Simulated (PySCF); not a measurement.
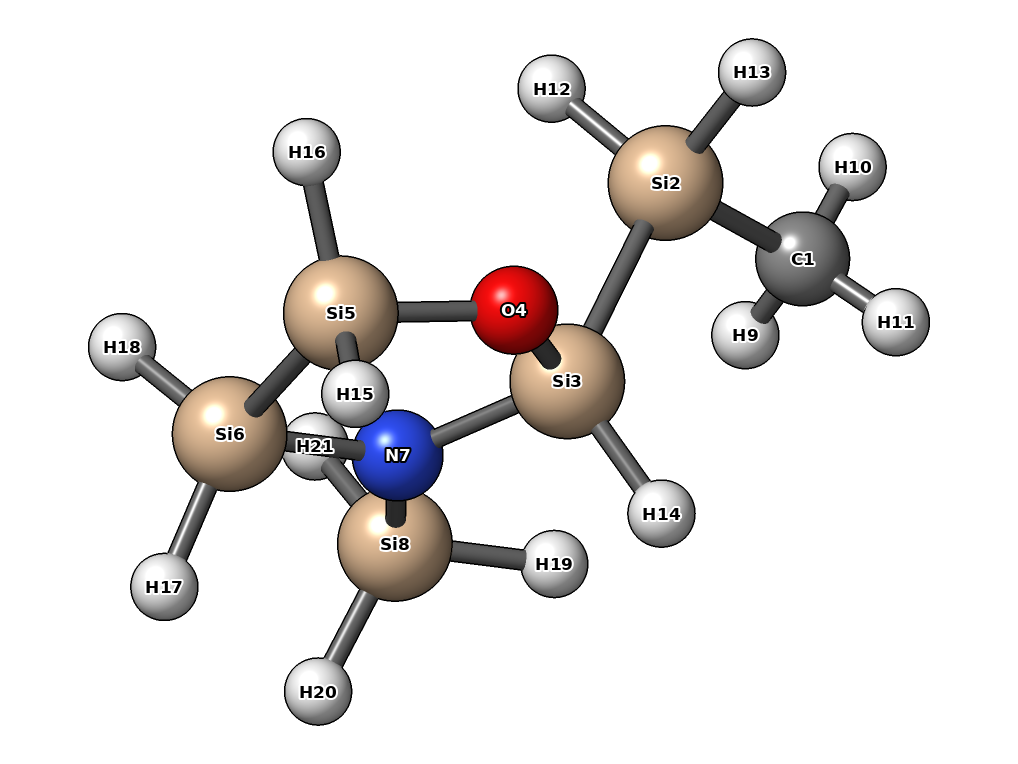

The thickness of each stick grows with its Mayer bond order. Computed geometry: GFN2-xTB optimisation. No frequency run is at hand to confirm it as a minimum. Level of theory: PBE0/pcSseg-1 (PySCF 2.14.0).

List the Mayer bond orders of C1–Si2, Si2–Si3, Si3–O4, Si3–N7, O4–Si5, Si5–Si6, Si6–N7, N7–Si8 (bonds between heavy atoms, one of each equivalent set).

```json
{"bond": "C1–Si2", "Mayer order": "0.94", "length (Å)": "1.902"}
{"bond": "Si2–Si3", "Mayer order": "0.90", "length (Å)": "2.294"}
{"bond": "Si3–O4", "Mayer order": "0.92", "length (Å)": "1.635"}
{"bond": "Si3–N7", "Mayer order": "0.84", "length (Å)": "1.756"}
{"bond": "O4–Si5", "Mayer order": "0.90", "length (Å)": "1.638"}
{"bond": "Si5–Si6", "Mayer order": "0.95", "length (Å)": "2.294"}
{"bond": "Si6–N7", "Mayer order": "0.89", "length (Å)": "1.754"}
{"bond": "N7–Si8", "Mayer order": "0.90", "length (Å)": "1.735"}
```

The geometry is semi-empirical. Around Si such bond lengths and angles can be off by a tenth of an ångström or more and by several degrees, and values that hang on the shape move with them.

The PBE0/pcSseg-1 NMR shielding run behind this (21 atoms in its input) needed 73 s of wall time on one thread of Arm Neoverse V1, with a peak memory of 1 GiB. The host was shared with other jobs, which can slow a run.
